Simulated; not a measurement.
# BAs: electron bands

A single layer of BAs with a hexagonal cell, flat, with a = 3.375 Å in the plane. These bands were calculated with the PBE functional (a plane-wave cutoff of 420 eV and 6 × 6 × 1 k-points). Dots are the computed points. Zero is the top of the valence band.

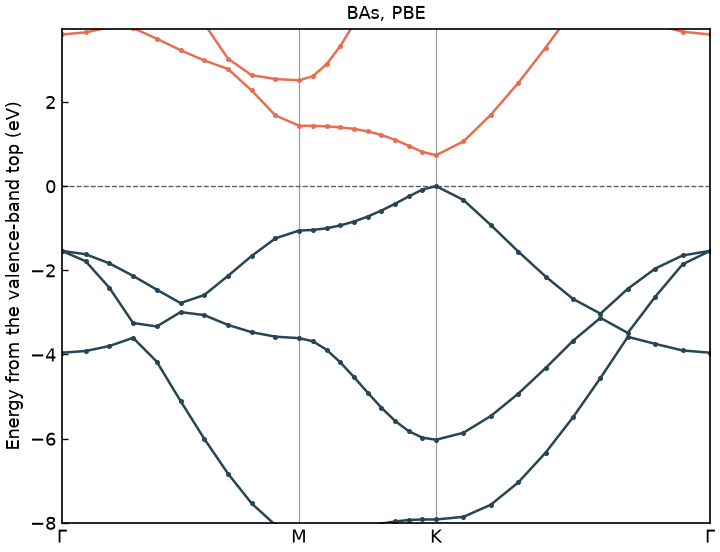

Both band edges lie at K on this path. The gap is 0.73 eV and direct on this path, to within 0.01 eV. Gaps from PBE tend to fall short of measured ones, often by a third or more. Spin–orbit coupling isn't included.

| point | highest filled (eV) | lowest empty (eV) | difference (eV) |
| --- | --- | --- | --- |
| Γ | −1.54 | 3.60 | 5.14 |
| M | −1.06 | 1.43 | 2.49 |
| K | 0.00 | 0.73 | 0.73 |

Measured cost: 1 s on 8 threads of Arm Neoverse V1, shared host (SCF and bands, PBE, BAs, 2 atoms, k-mesh 6×6×1, cutoff 420 eV).
